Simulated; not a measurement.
## Electronic structure of CH$_{4}$B$_{2}$O in real space

```yaml
atoms:
  - { symbol: B, position_ang: [-1.0264, 0.3489, -0.4094] }
  - { symbol: C, position_ang: [-0.2235, -0.7309, -0.9061] }
  - { symbol: B, position_ang: [0.5167, -0.1842, 0.1974] }
  - { symbol: O, position_ang: [1.6232, -0.2204, 0.9829] }
  - { symbol: H, position_ang: [-0.3150, 0.8231, 0.5994] }
  - { symbol: H, position_ang: [-2.0112, 1.0102, -0.4716] }
  - { symbol: H, position_ang: [-0.2289, -1.4833, -1.6719] }
  - { symbol: H, position_ang: [1.6651, 0.4366, 1.6792] }
```

Geometry: PBE0-D4/def2-TZVP.

Theory: RKS PBE0-D4/def2-TZVPP.

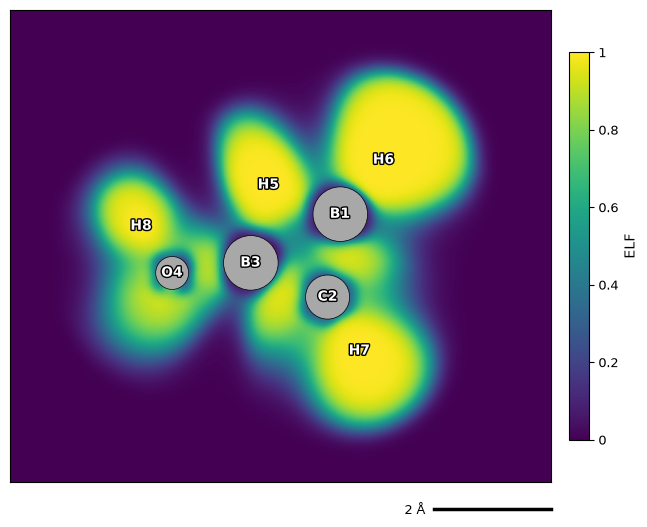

Figure 1. ELF on the molecular plane. Grey discs cover the atomic cores.

> What does the map show?

- Atoms in the plane: B, C, O and H.
- B–O (1.36 Å): the ELF peaks at about 0.90 between the atoms: a polar covalent bond.
- C–B (1.43 Å): the ELF peaks at about 0.90 between the atoms: localised, covalent bonding.
- B–B (1.74 Å): the ELF is about 0.50 at the midpoint.
- O–H (0.96 Å): the ELF climbs to about 1 towards the hydrogen, as it does in any bond to H; an ordinary covalent bond to hydrogen.
- C–H (1.07 Å): the ELF climbs to about 1 towards the hydrogen; a covalent bond by its length.
- The ELF also peaks beside O4, away from the bonds: lone-pair regions.

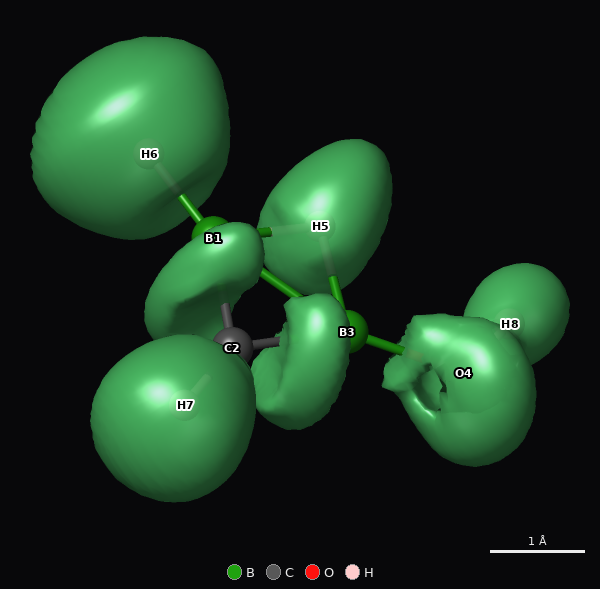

Figure 2. Isosurface of the electron localisation function at 0.8 (green), seen at an oblique angle. Core shells and regions of very low density are left out.

> Where are the electrons localised?

At this value the surface marks out two regions between bonded B–C atoms (shared pairs), three regions around hydrogen nuclei and one joined region spread over several atoms (H, O), in which their bonds and any lone pairs are merged.

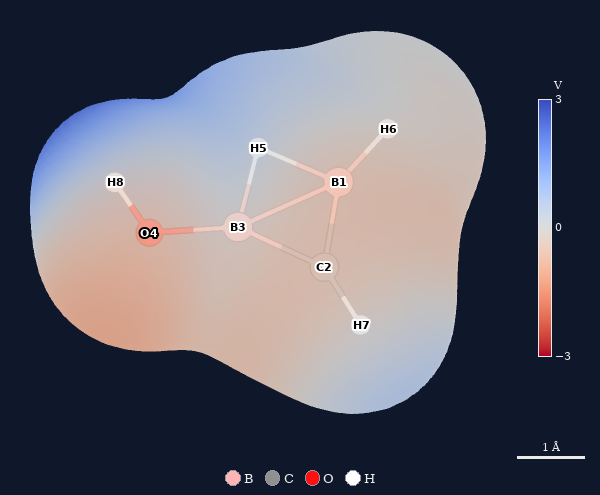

Figure 3. The electrostatic potential painted on the density surface at 0.001 e/bohr³, seen at a tilt; red is negative and blue positive.

> Which sites attract a positive test charge, and which a negative one?

A positive charge is drawn to the negative regions and a negative charge to the positive ones. The most negative region (about −1.0 V) lies over O4, the most positive (about +2.5 V) over H8. O4 is a likely acceptor of a hydrogen bond.

Timing: the PBE0-D4/def2-TZVPP run behind this (8 atoms in its input) took 1.6 s on 2 threads of Arm Neoverse V2. Launch command: `dft run in.yaml --threads 2 --pin off --events-out ev --progress --plain --max-ram 4352MiB`. The host was shared with other jobs. The program was a development build.
